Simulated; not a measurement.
# GeH$_{2}$ClF: single-point calculation

- system: GeH$_{2}$ClF, multiplicity 3
- method: wB97M-V/aug-cc-pVDZ, UKS

The run did not end well. The geometry is that of the parent species in another charge or spin state. The geometry comes from this level: PBE0-D4/def2-TZVP.

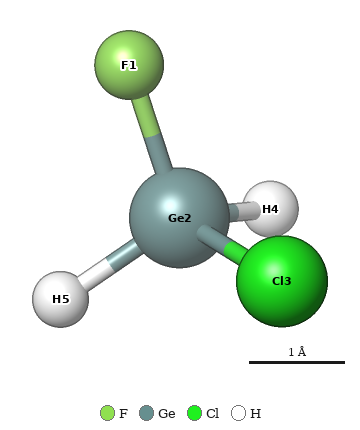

The structure as given in the input (ball-and-stick view, seen at a tilt; atoms are numbered from 1 in the order of the input). Sticks mark near contacts.

Input
```yaml
crystal:
  periodic: [false, false, false]
  atoms:
    - {symbol: F, position_ang: [-0.242000, -0.508000, 1.588600]}
    - {symbol: Ge, position_ang: [0.139900, -0.089200, -0.045500]}
    - {symbol: Cl, position_ang: [-1.390300, 1.244900, -0.698900]}
    - {symbol: H, position_ang: [0.067600, -1.375500, -0.867400]}
    - {symbol: H, position_ang: [1.474700, 0.654200, -0.018300]}
basis:
  gaussian: {orbitals: aug-cc-pVDZ}
magnetization: {spin_polarized: true, initial_magnetization: 2}
hamiltonian: {xc: {name: wB97M-V}}
accuracy: high
output: {orbitals: {seedname: orbitals}}
```

Hardware: 1 thread of Arm Neoverse V1, 24 GiB of memory available, shared host.

Launched with:
```bash
dft run molecule.yaml --threads 1 --pin off --max-ram 3480MiB --events-out events.jsonl --progress --plain --runs-dir runs
```

Log
```
Functional definition: wB97M-V
  name "wB97M-V"
  parameter omega = 0.3/bohr
  parameter cx = 0.15
  parameter cx01 = 1.007
  parameter cx10 = 0.259
  parameter css00 = 0.443
  parameter css04 = -1.437
  parameter css10 = -4.535
  parameter css20 = -3.390
  parameter css43 = 4.278
  parameter cos00 = 1.000
  parameter cos10 = 1.358
  parameter cos20 = 2.924
  parameter cos21 = -8.812
  parameter cos60 = -1.390
  parameter cos61 = 9.142
  parameter b = 6.0
  parameter c = 0.01
  gx(w, u) = 1 - cx + cx01*u + cx10*w
  gss(w, u) = css00 + css04*u^4 + css10*w + css20*w^2 + css43*w^4*u^3
  gos(w, u) = cos00 + cos10*w + (cos20 + cos21*u)*w^2 + (cos60 + cos61*u)*w^6
  exchange = spin_sum(e_x_unif_sr(omega)*gx(b97_w, b97_u_x)) + cx*exact_x_sr(omega) + exact_x_lr(omega)
  correlation = spin_sum(e_c_pw_mod_same_spin*gss(b97_w, b97_u_same))
      + integral(e_c_pw_mod_opposite_spin*gos(b97_w_opposite, b97_u_opposite)) + vv10(b, c)
2113 factors; integrals over basis functions are off by at most 4.4e-9 eV
458 factors; integrals over basis functions are off by at most 1.8e-9 eV
mean field evaluation 1: about -71777.5960 eV, gradient 2.6e1 eV
mean field evaluation 2: about -71772.5185 eV, gradient 4.8e1 eV
mean field evaluation 4: about -71780.1035 eV, gradient 1.6e0 eV
mean field evaluation 8: about -71780.2165 eV, gradient 6.2e-1 eV
mean field evaluation 16: about -71780.4084 eV, gradient 3.4e-1 eV
mean field evaluation 32: about -71780.4111 eV, gradient 2.4e-3 eV
mean field evaluation 64: about -71780.4111 eV, gradient 1.5e-7 eV
```

Outcome

- outcome: stopped at the time limit
- wall time: 7.2 min
- peak memory: 1.2 GiB

What went wrong

The run was cut off by its time limit, so the output is incomplete.
